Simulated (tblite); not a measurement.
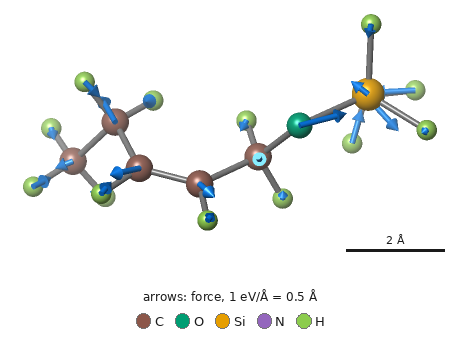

Starting geometry of C5H13NOSi with the computed forces as blue arrows. A ball-and-stick model, seen from a free direction.

Level of theory: GFN2-xTB geometry optimisation, gas phase in tblite 0.8.0. 

Q: Is this structure relaxed? If not, where do the atoms go?

A: It isn't relaxed: the largest force vector, on the N atom, is 2.28 eV/Å. The final displacements have little in common with the starting forces (cosine between the two patterns 0.20). The largest moves after the best rigid fit, 1.55 Å, are those of O and H atoms. Largest moves by element: H 1.55 Å, O 1.54 Å, C 0.74 Å, N 0.62 Å, Si 0.51 Å. Near-neighbour distances that change, for instance: N–Si 1.813 → 1.729 Å, O–Si 1.702 → 1.620 Å, H–N 1.062 → 1.006 Å, C–C 1.459 → 1.498 Å. Among the angles between lasting bonds that change: O–Si–H 111.7° → 97.5°, C–O–Si 114.1° → 128.0°, Si–N–H 105.0° → 118.5°. Among other motions, groups turn about C–O by about 105°, O–Si by about 65°, C–C by about 35°. After 185 geometry steps the energy has fallen by 0.895 eV.

Run time: the GFN2-xTB geometry optimisation behind this (21 atoms in its input) took 4.8 s (wall time) on one thread of Intel Xeon at 2.5 GHz, with a peak memory of 0.18 GiB. The host was shared with other jobs, which can slow a run.
